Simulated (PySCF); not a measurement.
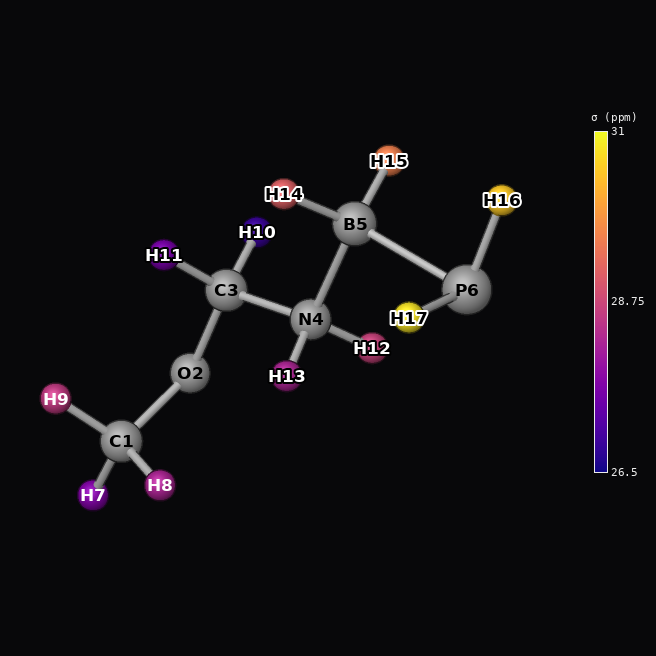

Atoms are coloured by their isotropic NMR shieldings (H only, the others grey). The geometry was computed by an optimisation with GFN2-xTB. No frequency run is at hand to confirm it as a minimum. Properties computed with GIAO PBE0/pcSseg-1 NMR shielding, non-relativistic, gas phase (PySCF 2.14.0).

Question: Which H atom is the most shielded (lowest chemical shift)?

Answer: H17 (30.78 ppm).

Question: Which H atom is the least shielded (highest chemical shift)?

Answer: H10 (26.88 ppm).

Question: How wide is the range of H shifts?

Answer: 3.90 ppm.

List the isotropic NMR shieldings of the H atoms.

| atom | σ (ppm) |
| --- | --- |
| H7 | 27.68 |
| H8 | 28.24 |
| H9 | 28.57 |
| H10 | 26.88 |
| H11 | 27.56 |
| H12 | 28.69 |
| H13 | 28.23 |
| H14 | 29.14 |
| H15 | 29.60 |
| H16 | 30.49 |
| H17 | 30.78 |

The geometry is semi-empirical. Around B, P such bond lengths and angles can be off by a tenth of an ångström or more and by several degrees, and values that hang on the shape move with them.

The PBE0/pcSseg-1 NMR shielding run behind this (17 atoms in its input) took 19 s of wall time on one thread of Intel Xeon Platinum 8488C, with a peak memory of 0.75 GiB. The host was shared with other jobs.
